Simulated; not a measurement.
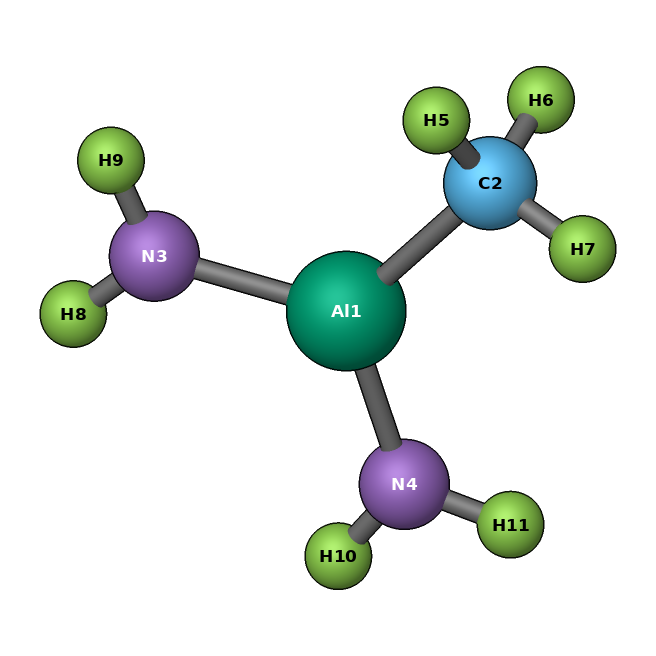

The questions are on Mulliken charges. The computed structure is the end point of a PBE0-D4/def2-TZVP optimisation. Properties computed with RKS PBE0-D4/def2-TZVP.

### Which atom carries the highest charge (most positive or least negative)?

Al1 (0.64 e).

### And the lowest?

N3, N4 (−0.67 e).

List the Mulliken charges.

| atom | value (e) |
| --- | --- |
| Al1 | 0.64 |
| C2 | −0.62 |
| N3 | −0.67 |
| N4 | −0.67 |
| H5 | 0.14 |
| H6 | 0.14 |
| H7 | 0.14 |
| H8 | 0.23 |
| H9 | 0.23 |
| H10 | 0.23 |
| H11 | 0.23 |

Mulliken values depend strongly on the basis set and can even reverse the polarity of a bond.

Timing: the PBE0-D4/def2-TZVP vibrational analysis behind this (11 atoms in its input) took 2.9 min (wall time) on 4 threads (processor not recorded). The program was a development build.
